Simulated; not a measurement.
**Electron scattering at the Σ3 (111) boundary in fcc Ag**

How much does the Σ3 (111) boundary in fcc Ag reflect electrons?

Main program and level: unnamed code; plane-wave DFT, r2SCAN, PAW files; relaxation of a bicrystal slab with its lowest layers held; PAW set soft_1, in the first sound run; inputs show where later runs differ.

### Step 1. Set-up

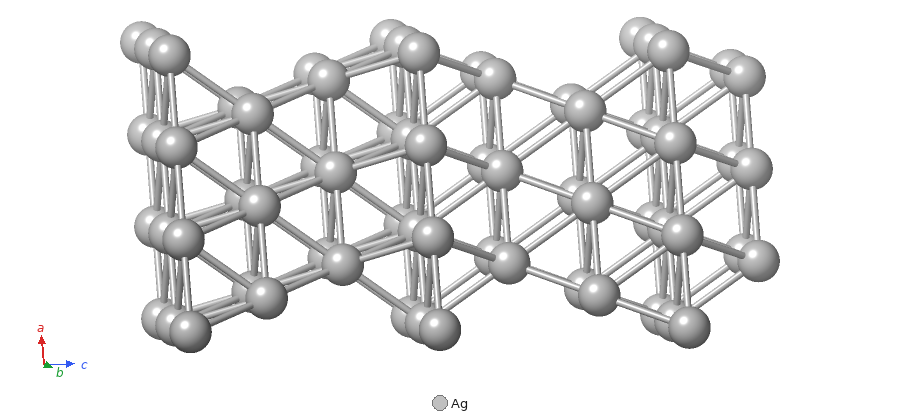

Start, viewed from the side, with the c axis across the page; silver light grey. 3×2×1 cells are drawn. Some periodic images of atoms are drawn too.

The cell holds 8 atoms: 8 Ag. Cell: a = 2.889 Å, b = 2.889 Å, c = 27.514 Å, α = 90.0°, β = 90.0°, γ = 120.0°. It derives from Ag. built on the (1 1 1) plane; 1 overlapping atoms removed and the grains opened by 0 Å. Vacuum lies along c.

### Step 2. Relaxing the bicrystal

The boundary is built by mirroring the lower grain in the boundary plane and removing any atoms that overlap. A thin bicrystal slab is relaxed first, with the lowest layers held and the upper grain free to shift and open.

File input.yaml:

```yaml
crystal:
  lattice:
    - [2.8893797293, 0.0, 0.0]
    - [-1.4446898646, 2.5022762467, 0.0]
    - [0.0, 0.0, 27.51418069]
  atoms:
    - { symbol: Ag, position: [0.0, 1.0, 0.1817244735] }
    - { symbol: Ag, position: [0.3333333333, 0.6666666666, 0.2674682104] }
    - { symbol: Ag, position: [0.6666666667, 0.3333333333, 0.3532119473] }
    - { symbol: Ag, position: [0.0, 0.0, 0.4389556842] }
    - { symbol: Ag, position: [0.6666666667, 0.3333333333, 0.5246994211] }
    - { symbol: Ag, position: [0.3333333333, 0.6666666666, 0.610443158] }
    - { symbol: Ag, position: [0.0, 1.0, 0.6961868949] }
    - { symbol: Ag, position: [0.6666666667, 0.3333333333, 0.7819306318] }
kpoints:
  mp_grid: { grid: [9, 9, 1] }
hamiltonian:
  xc: r2scan
  pseudopotentials: { kind: paw, paw: { folder: soft_1 } }
scf:
  occupations: { method: fermi_dirac, width: 0.1 }
relax:
  f_tol: 0.03
  max_steps: 80
  constraints: [{ sites: [0, 1] }]
```

Started as:

```sh
$ dft run input.yaml --threads 4 --pin off --max-ram 15360MiB --backend cpu --events-out ev --progress --plain --runs-dir out
```

Numbers of over 12 decimals in the logs are rounded to 6 here.

Output:

```text
Engine: dft, aarch64-unknown-linux-gnu
Pseudopotentials: kind: paw
Pseudopotential: Ag, paw, valence charge 19, recommended cutoff 500 eV (meta_gga), soft_1/Ag.paw
Functional definition: r2SCAN
  parameter k0 = 0.174
  parameter k1 = 0.065
  parameter a1 = 4.9479
  exchange = r2scan_x(k0 = k0, k1 = k1, a1 = a1)
  correlation = r2scan_c
Crystal: 8 atoms, lattice volume = 198.928 Å³
Basis set: ecut = 500 eV, 4973 PW (Γ), exchange–correlation on 96×96×864 points (64 copies of the dense FFT grid, shifted against one another)
Bands: 92, of which v1, the nominal top of the filled ones, is band 76 counted from 1 (75 counted from 0)
Symmetry: 6 space group operations
Space group: P3m1 (ITA 156), of the structure as read, at distance tolerance 5.8e-5 Å
k-points: 12 of 81 (time reversal used)
Non-local potential: Ag, projectors of the file, l = 0: 3, l = 1: 2, l = 2: 2, l = 3: 1
PAW form: soft (Blöchl's): semilocal exchange-correlation on the pseudo side does not see the compensation charge
PAW frozen core: Ag, regenerated for the run's functional (the file was generated under x = pbe(κ = 0.804, μ = 0.219515), c = pbe(β = 0.066725))
PAW one-centre angular grid: Ag, 590 points (default); XC on 160 Gauss nodes
Initial density: superposition of atomic densities (neutral atoms: chi_scale 0, normalization atom)
Initial wavefunctions: pseudopotential atomic-orbital guess
Functional: x = r2scan, c = r2scan; τ floored in thin density (d = 2e-4 eV/Å³)
iter 1 solved again at ethr=2.77e-3 eV; its pass at ethr=3.10e-3 eV (dr2=4.21e0 eV) is discarded
SCF iter   1: F=—  HF=-60832.318970 eV  |F-HF|=—  |Δ(HF+E_count)|=         —  Δρ=4.46e-2  dr2=4.25e0  dr2_τ=8.56e-2  ethr=2.77e-3  ⟨swp⟩=2.5  Hψ=5061  notcnv=0  defer=1
preconditioner: auto → LDOS  [metal: Δε(μ)=0.127 eV  Ē_g=10.573 eV  σ=0.100 eV  W_gap=0.30  n_scr=64 (ndim 8)  ℏωp=24.7 eV  f_vac=0.297  D(μ)=1.60/eV (n_scr^D=10)  β→1.0]
SCF iter   2: F=—  HF=-60833.616930 eV  |F-HF|=—  |Δ(HF+E_count)|=    1.30e0  Δρ=6.59e-2  dr2=7.02e0  dr2_τ=3.43e-1  ethr=2.77e-3  ⟨swp⟩=3.9  Hψ=2320  notcnv=0  defer=3
SCF iter   3: F=—  HF=-60831.369085 eV  |F-HF|=—  |Δ(HF+E_count)|=    2.25e0  Δρ=1.35e-2  dr2=2.57e-1  dr2_τ=1.21e-2  ethr=2.77e-3  ⟨swp⟩=2.0  Hψ=1909  notcnv=0  defer=75
SCF iter   4: F=—  HF=-60831.312972 eV  |F-HF|=—  |Δ(HF+E_count)|=   5.61e-2  Δρ=1.27e-3  dr2=5.83e-3  dr2_τ=2.36e-4  ethr=1.69e-4  ⟨swp⟩=2.1  Hψ=2041  notcnv=0  defer=51
automatic band count: iteration 4 solves 90 bands in place of 92: the levels show a gap, and the empty bands left out lie too high to hold charge; the band table lists the bands solved (type scf.n_extra_bands for more)
SCF iter   5: F=—  HF=-60831.311821 eV  |F-HF|=—  |Δ(HF+E_count)|=   1.15e-3  Δρ=5.86e-4  dr2=7.00e-4  dr2_τ=4.72e-5  ethr=3.84e-6  ⟨swp⟩=4.6  Hψ=3232  notcnv=0  defer=49
automatic band count: iteration 5 solves 92 bands in place of 90: the levels no longer show a gap clear of their residuals, so the SCF keeps every band
SCF iter   6: F=—  HF=-60831.311942 eV  |F-HF|=—  |Δ(HF+E_count)|=   1.21e-4  Δρ=1.68e-4  dr2=5.38e-5  dr2_τ=3.53e-6  ethr=4.61e-7  ⟨swp⟩=2.0  Hψ=1813  notcnv=0  defer=54
SCF iter   7: F=-60831.312004 eV  HF=-60831.312010 eV  |F-HF|=6.11e-6  |Δ(HF+E_count)|=   6.80e-5  Δρ=6.33e-5  dr2=1.03e-5  dr2_τ=4.91e-7  ethr=1.48e-8  ⟨swp⟩=5.0  Hψ=4057  notcnv=0
SCF 1 converged in 7 iterations: F = -60831.312004 eV  dr2 = 1.03e-5
  greatest PAW one-centre occupation: 1.003 electrons in one spin orbital (limit 2), on the Ag atom at site 3 (counted from 0), in its partial waves of l = 0
relax step   1: F+E_penalty+E_count = -60831.31200391 eV  Δ(F+E_penalty+E_count) = +0.000e0 eV  max|allowed force component| = 6.834e-2 eV/Å  Δτ_max = 0.0000 Å  (7 SCF iters, dr2 threshold 2.25e-5 eV, accepted)
Initial density: handed on by an earlier stage of this run
Initial wavefunctions: those handed on with the density
iter 1 solved again at ethr=1.12e-4 eV; its pass at ethr=3.10e-3 eV (dr2=1.71e-1 eV) is discarded
SCF iter   1: F=—  HF=-60829.250506 eV  |F-HF|=—  |Δ(HF+E_count)|=         —  Δρ=6.56e-3  dr2=1.56e-1  dr2_τ=7.80e0  ethr=1.12e-4  ⟨swp⟩=1.5  Hψ=4488  notcnv=0  defer=62
preconditioner: auto → LDOS  [metal: Δε(μ)=0.079 eV  Ē_g=10.857 eV  σ=0.100 eV  W_gap=0.19  n_scr=64 (ndim 8)  ℏωp=24.7 eV  f_vac=0.290  D(μ)=1.47/eV (n_scr^D=10)  β→1.0]
SCF iter   2: F=—  HF=-60831.346950 eV  |F-HF|=—  |Δ(HF+E_count)|=    2.10e0  Δρ=8.08e-3  dr2=2.20e-1  dr2_τ=4.33e-3  ethr=1.03e-4  ⟨swp⟩=3.0  Hψ=2208  notcnv=0  defer=62
SCF iter   3: F=—  HF=-60831.321580 eV  |F-HF|=—  |Δ(HF+E_count)|=   2.54e-2  Δρ=3.75e-3  dr2=5.47e-2  dr2_τ=6.65e-4  ethr=1.03e-4  ⟨swp⟩=2.3  Hψ=1644  notcnv=0  defer=67
SCF iter   4: F=—  HF=-60831.321095 eV  |F-HF|=—  |Δ(HF+E_count)|=   4.85e-4  Δρ=2.17e-3  dr2=1.07e-2  dr2_τ=4.05e-4  ethr=3.60e-5  ⟨swp⟩=1.5  Hψ=1089  notcnv=0  defer=67
SCF iter   5: F=—  HF=-60831.319637 eV  |F-HF|=—  |Δ(HF+E_count)|=   1.46e-3  Δρ=5.72e-4  dr2=8.75e-4  dr2_τ=2.60e-5  ethr=7.01e-6  ⟨swp⟩=2.0  Hψ=1931  notcnv=0  defer=73
SCF iter   6: F=—  HF=-60831.319496 eV  |F-HF|=—  |Δ(HF+E_count)|=   1.40e-4  Δρ=1.03e-4  dr2=1.54e-5  dr2_τ=1.10e-6  ethr=5.76e-7  ⟨swp⟩=2.1  Hψ=1619  notcnv=0  defer=75
SCF iter   7: F=—  HF=-60831.319469 eV  |F-HF|=—  |Δ(HF+E_count)|=   2.77e-5  Δρ=8.52e-5  dr2=3.30e-5  dr2_τ=3.38e-7  ethr=1.01e-8  ⟨swp⟩=2.5  Hψ=2048  notcnv=0  defer=75
SCF iter   8: F=—  HF=-60831.319467 eV  |F-HF|=—  |Δ(HF+E_count)|=   1.38e-6  Δρ=3.01e-5  dr2=3.63e-6  dr2_τ=6.37e-8  ethr=1.01e-8  ⟨swp⟩=2.0  Hψ=1733  notcnv=0  defer=75
SCF iter   9: F=-60831.319467 eV  HF=-60831.319467 eV  |F-HF|=4.70e-8  |Δ(HF+E_count)|=   2.52e-7  Δρ=5.13e-6  dr2=8.95e-8  dr2_τ=3.77e-9  ethr=6.58e-11  ⟨swp⟩=4.0  Hψ=4938  notcnv=0
SCF 2 converged in 9 iterations: F = -60831.319467 eV  dr2 = 8.95e-8
relax step   2: F+E_penalty+E_count = -60831.31946704 eV  Δ(F+E_penalty+E_count) = -7.463e-3 eV  max|allowed force component| = 4.691e-2 eV/Å  Δτ_max = 0.1697 Å  (9 SCF iters, accepted)
SCF iter   1: F=—  HF=-60831.265981 eV  |F-HF|=—  |Δ(HF+E_count)|=         —  Δρ=8.57e-4  dr2=5.18e-3  dr2_τ=7.50e-2  ethr=9.65e-6  ⟨swp⟩=4.5  Hψ=2625  notcnv=0  defer=75
preconditioner: auto → LDOS  [metal: Δε(μ)=0.283 eV  Ē_g=10.851 eV  σ=0.100 eV  W_gap=0.48  n_scr=64 (ndim 8)  ℏωp=24.7 eV  f_vac=0.290  D(μ)=1.36/eV (n_scr^D=8)  β→1.0]
SCF iter   2: F=—  HF=-60831.320946 eV  |F-HF|=—  |Δ(HF+E_count)|=   5.50e-2  Δρ=1.06e-3  dr2=9.62e-3  dr2_τ=3.81e-5  ethr=3.41e-6  ⟨swp⟩=2.0  Hψ=2191  notcnv=0  defer=75
SCF iter   3: F=—  HF=-60831.320178 eV  |F-HF|=—  |Δ(HF+E_count)|=   7.68e-4  Δρ=6.40e-4  dr2=2.98e-3  dr2_τ=2.00e-5  ethr=3.41e-6  ⟨swp⟩=1.1  Hψ=1030  notcnv=0  defer=75
SCF iter   4: F=—  HF=-60831.320061 eV  |F-HF|=—  |Δ(HF+E_count)|=   1.17e-4  Δρ=2.82e-4  dr2=4.97e-4  dr2_τ=4.40e-6  ethr=1.96e-6  ⟨swp⟩=1.2  Hψ=1034  notcnv=0  defer=75
SCF iter   5: F=—  HF=-60831.320017 eV  |F-HF|=—  |Δ(HF+E_count)|=   4.37e-5  Δρ=6.47e-5  dr2=2.67e-5  dr2_τ=3.79e-7  ethr=3.27e-7  ⟨swp⟩=2.1  Hψ=1571  notcnv=0  defer=75
SCF iter   6: F=—  HF=-60831.320053 eV  |F-HF|=—  |Δ(HF+E_count)|=   3.59e-5  Δρ=3.17e-5  dr2=7.10e-6  dr2_τ=5.00e-8  ethr=1.75e-8  ⟨swp⟩=2.2  Hψ=1520  notcnv=0  defer=75
SCF iter   7: F=—  HF=-60831.320053 eV  |F-HF|=—  |Δ(HF+E_count)|=   6.04e-8  Δρ=1.11e-5  dr2=7.53e-7  dr2_τ=7.64e-9  ethr=4.67e-9  ⟨swp⟩=1.7  Hψ=1228  notcnv=0  defer=75
SCF iter   8: F=—  HF=-60831.320053 eV  |F-HF|=—  |Δ(HF+E_count)|=   3.48e-9  Δρ=3.68e-6  dr2=1.35e-7  dr2_τ=1.02e-9  ethr=4.95e-10  ⟨swp⟩=2.1  Hψ=1605  notcnv=0  defer=75
SCF iter   9: F=-60831.320053 eV  HF=-60831.320053 eV  |F-HF|=3.83e-8  |Δ(HF+E_count)|=   4.85e-9  Δρ=2.56e-6  dr2=4.79e-8  dr2_τ=2.45e-10  ethr=6.58e-11  ⟨swp⟩=4.0  Hψ=3343  notcnv=0
SCF 3 converged in 9 iterations: F = -60831.320053 eV  dr2 = 4.79e-8
  greatest PAW one-centre occupation: 1.003 electrons in one spin orbital (limit 2), on the Ag atom at site 4 (counted from 0), in its partial waves of l = 0
relax step   3: F+E_penalty+E_count = -60831.32005316 eV  Δ(F+E_penalty+E_count) = -5.861e-4 eV  max|allowed force component| = 7.269e-3 eV/Å  Δτ_max = 0.0150 Å  (9 SCF iters, accepted)
iter 1 solved again at ethr=3.13e-11 eV; its pass at ethr=3.10e-3 eV (dr2=4.76e-8 eV) is discarded
SCF iter   1: F=—  HF=-60831.320053 eV  |F-HF|=—  |Δ(HF+E_count)|=         —  Δρ=2.56e-6  dr2=4.79e-8  dr2_τ=2.46e-10  ethr=3.13e-11  ⟨swp⟩=1.1  Hψ=3454  notcnv=0  defer=66
preconditioner: auto → LDOS  [metal: Δε(μ)=0.277 eV  Ē_g=10.851 eV  σ=0.100 eV  W_gap=0.46  n_scr=64 (ndim 8)  ℏωp=24.7 eV  f_vac=0.290  D(μ)=1.37/eV (n_scr^D=8)  β→1.0]
SCF iter   2: F=-60831.320053 eV  HF=-60831.320053 eV  |F-HF|=1.25e-8  |Δ(HF+E_count)|=   2.23e-9  Δρ=1.09e-6  dr2=1.16e-8  dr2_τ=1.67e-10  ethr=3.13e-11  ⟨swp⟩=4.0  Hψ=3413  notcnv=0
SCF 4 converged in 2 iterations: F = -60831.320053 eV  dr2 = 1.16e-8
SCF converged after 2 iterations
Free energy (F): -60831.320053 eV
Harris-Foulkes:  -60831.320053 eV  (|F-HF|=1.25e-8)
Internal energy: -60831.270723 eV  (E = F + TS)
E sigma→0 (E₀):  -60831.295388 eV
Entropy (-TS):   -0.049331 eV (-6.166 meV/atom)
Fermi energy:    10.505395 eV
--- Per-component energies (eV) ---
  E_band       = -3074.240632
  E_kinetic    = 3751.961009
  E_local      = -144917.557206  (includes V_loc(G=0)·N_el)
  E_nonlocal   = 263.689638
  E_hartree    = 71822.060892
  E_xc         = -1207.695004
  E_vxc        = -1778.778848  (∫ρ·V_xc dr)
  E_paw        = -31821.909253  (= ΣΔE_a)
  E_vpaw       = -4167.770283  (= ΣTr[D̂ρ^β])
  E_aug_tail   = 0.001263  (compensation charges beyond the density's cutoff)
  E_vtau       = 130.068679  (kinetic-family band-sum trace: ∫τ·v_τ [+ j·A + Jᵃ·Aᵃ] dr)
  E_ewald      = 41282.252386
  E_core_change = -4.074447  (= ΣΔE_core)
  E_smearing   = -0.049331  (= −TS)
  E_closure    = 0.000000  (closes the sum)
  Σ components = -60831.320053   (vs F -60831.320053, Δ=0.00e0)
--- Forces (eV/Å), atoms counted from 1 ---
  atom   1  Ag     0.00000000     0.00000000    -0.02294814
  atom   2  Ag     0.00000000     0.00000000     0.02938707
  atom   3  Ag    -0.00000000     0.00000000    -0.00236872
  atom   4  Ag    -0.00000000    -0.00000000    -0.00716838
  atom   5  Ag     0.00000000    -0.00000000     0.00229155
  atom   6  Ag    -0.00000000    -0.00000000    -0.00163257
  atom   7  Ag     0.00000000     0.00000000     0.00204632
  atom   8  Ag     0.00000000     0.00000000     0.00034809
  max |Σ_I F_I| component: 4.48e-5 eV/Å
--- Relaxed structure (3 steps of the walk, 3 accepted, 0 SCFs on fresh bases) ---
  F+E_penalty+E_count = -60831.32005316 eV   max|allowed force component| = 7.269e-3 eV/Å
  atoms:
    - { symbol: Ag, position: [0.0, 1.0, 0.1817244735] }
    - { symbol: Ag, position: [0.333333, 0.666667, 0.2674682104] }
    - { symbol: Ag, position: [0.666667, 0.333333, 0.354254] }
    - { symbol: Ag, position: [-2.255140518771268e-17, -1.9733356277492248e-17, 0.440970] }
    - { symbol: Ag, position: [0.666667, 0.333333, 0.528344] }
    - { symbol: Ag, position: [0.333333, 0.666667, 0.614888] }
    - { symbol: Ag, position: [0.0, 1.0, 0.701577] }
    - { symbol: Ag, position: [0.666667, 0.333333, 0.787576] }
```

The job ended after 35 s (4 threads of Arm Neoverse V1, shared host; peak memory 1.1 GiB).

Relaxation path:

```csv
step,energy less that of the first step (eV),largest force component (eV/Å)
1,0.0000,0.0683
2,-0.0075,0.0469
3,-0.0080,0.0073
```

Forces are held to the 6 operations that the run works with; a distortion that breaks them can't arise in this run.

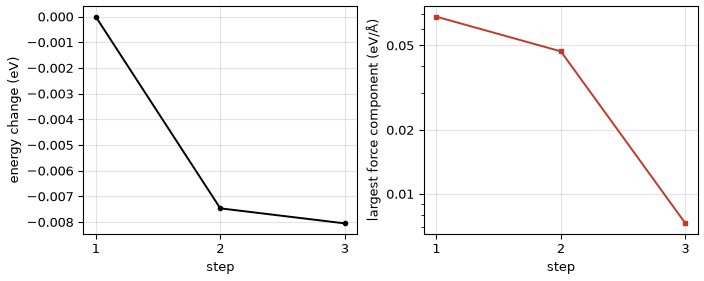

Energy and largest force along the relaxation.

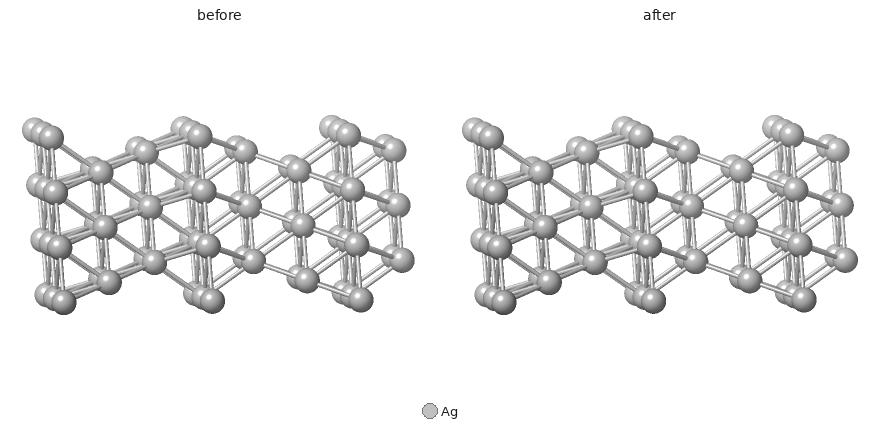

Before and after, at one scale.

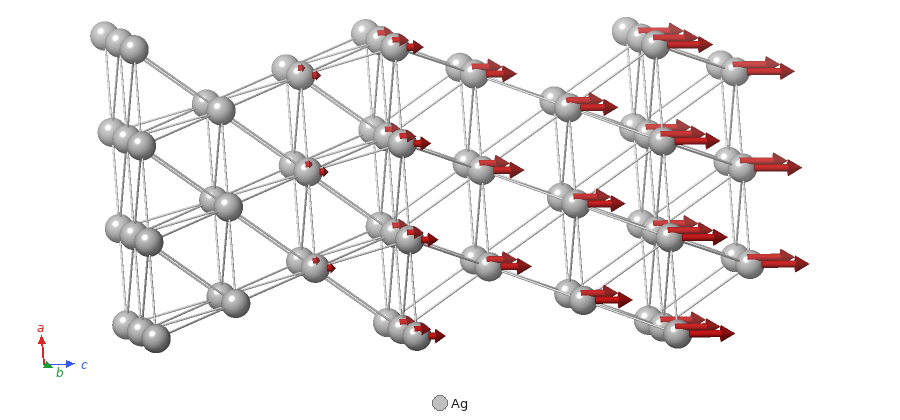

Displacements in the relaxation, exaggerated; the longest in the cell stands for 0.16 Å. 3×2×1 cells are drawn. Some periodic images of atoms are drawn too.

The atoms that moved most (Å):

```csv
atom,dx,dy,dz,length
Ag8,0.000,0.000,0.155,0.155
Ag7,0.000,0.000,0.148,0.148
Ag6,0.000,0.000,0.122,0.122
Ag5,0.000,0.000,0.100,0.100
Ag4,0.000,0.000,0.055,0.055
Ag3,0.000,0.000,0.029,0.029
```

This step gave:

* free energy: -60831.3201 eV
* energy at zero smearing: -60831.2954 eV
* Fermi energy: 10.51 eV

The largest force component on a free atom ends at 0.0073 eV/Å, under the tolerance of 0.03, after 3 steps.

(Continued in part 2 of 3.)

[Logs are printed without paths, hosts, clocks, repeated set-up lines and the standing remarks that a program may print on its own settings, such as how far it seeks lower states.]

[Hosts, paths, dates, database ids (printed as entryN), source tags and the programs' standing remarks are cut or masked in the printed files.]
